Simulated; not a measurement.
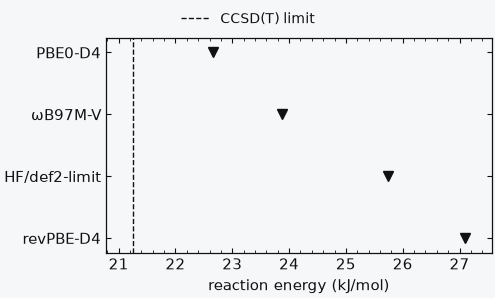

Electronic reaction energy of InN₂H₅O ([NH2][In]([NH2])[OH]) + NH₃ (N) → InN₃H₆ ([NH2][In]([NH2])[NH2]) + H₂O (O) (SMILES in brackets) at several levels (functionals in def2-TZVPP unless a basis is named), isolated molecules at PBE0-D4 triple-zeta geometries, minima by their frequencies, no zero-point or thermal terms. The line is frozen-core CCSD(T) at the basis limit (MP2 extrapolated from triple and quadruple zeta, plus CCSD(T) less MP2 in a smaller set). Core potentials past Kr.

What do zero-point energy and temperature add?

Answer. Zero-point change −3.1 kJ/mol; at 298.15 K and 1 bar the CCSD(T) limit plus thermal terms gives an enthalpy of reaction of 19.1 and a free energy of 18.5 kJ/mol (harmonic PBE0-D4 modes, ideal gas).

Give the values.

Answer.
| level | kJ/mol | less CCSD(T) limit |
| --- | --- | --- |
| PBE0-D4 | 22.7 | 1.4 |
| ωB97M-V | 23.9 | 2.6 |
| HF/def2-limit | 25.7 | 4.5 |
| revPBE-D4 | 27.1 | 5.8 |
| CCSD(T) limit | 21.2 | 0.0 |

Caveats: outer-core shells are correlated without core-valence functions, which makes the correlated values less sure; spin-orbit coupling is left out, and with In it can shift these values.
